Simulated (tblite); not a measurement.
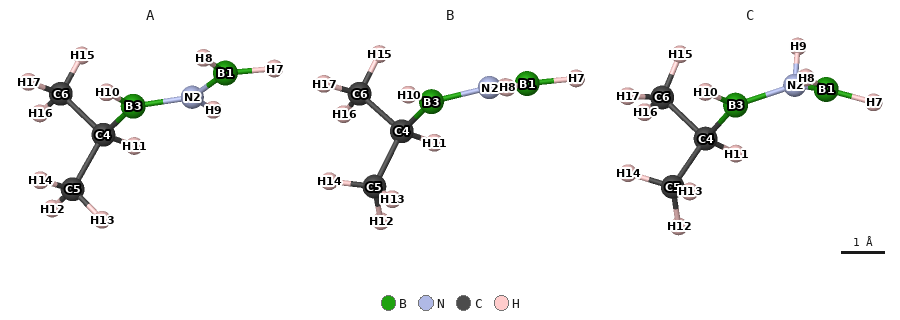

3 geometries from one relaxation of C3H11B2N, in shuffled order. A ball-and-stick model, seen at a tilt.

Level of theory: tblite, GFN2-xTB geometry optimisation, gas phase. 

Question: Put them in the order of the run, from the start to the converged end.

Answer: C, B, A. They are steps 0, 23, 94, at +2.156 eV, +0.183 eV relative to the last. H9 moves most after the best rigid fit: 1.54 Å. Largest moves by element: H 1.54 Å, N 0.48 Å, B 0.40 Å, C 0.16 Å. Among the contacts that change: B1–N2 1.521 → 1.407 Å, N2–B3 1.491 → 1.412 Å, C6–H17 1.127 → 1.087 Å, C5–H12 1.121 → 1.089 Å. Bond angles that change, for instance: B1–N2–B3 108.3° → 128.4°, N2–B3–H10 126.3° → 118.6°, H15–C6–H16 115.3° → 108.4°. Groups turn about C4–C5 by about 45°. The energy falls by 2.156 eV in 94 geometry steps.

Cost: the GFN2-xTB geometry optimisation behind this (17 atoms in its input) took 0.73 s of wall time on one thread of Arm Neoverse N1, with a peak memory of 0.18 GiB. The host was shared with other jobs, which can slow a run.
